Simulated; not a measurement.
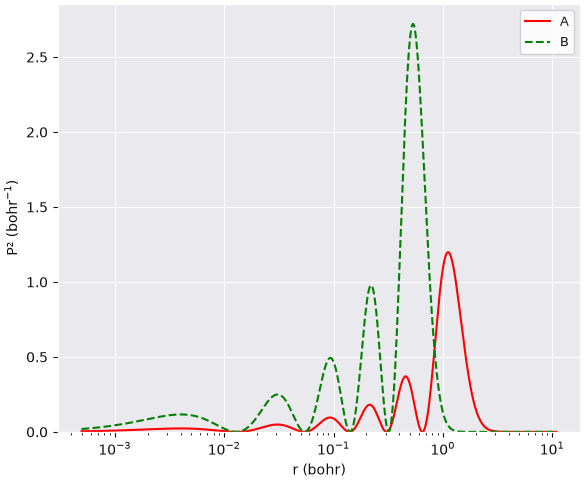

Md⁺ (Z = 101, 100 electrons); electrons: [Rn] 5f13 7s1. Computed with the in-house radial solver: scalar-relativistic Kohn-Sham, LDA (Slater exchange, VWN5 correlation), spin-unpolarised, spherical densities, finite nucleus.

```
Z 101
configuration [Rn] 5f13 7s1
relativity scalar-relativistic
functional lda,vwn5
spin unpolarised
nucleus finite rms 5.8921 fm
c 137.035999084
response adiabatic LDA kernel
```

The plot shows the radial probability densities P² of 6s and 5s.

**Which curve belongs to which orbital?**

A is 6s; B is 5s. 5s: outer maximum at 0.533 bohr, ⟨r⟩ = 0.556 bohr, 4 nodes, eigenvalue −460.9 eV; 6s: outer maximum at 1.12 bohr, ⟨r⟩ = 1.23 bohr, 5 nodes, eigenvalue −69.1 eV.

The run behind this took 0.88 s on one thread (processor not recorded).
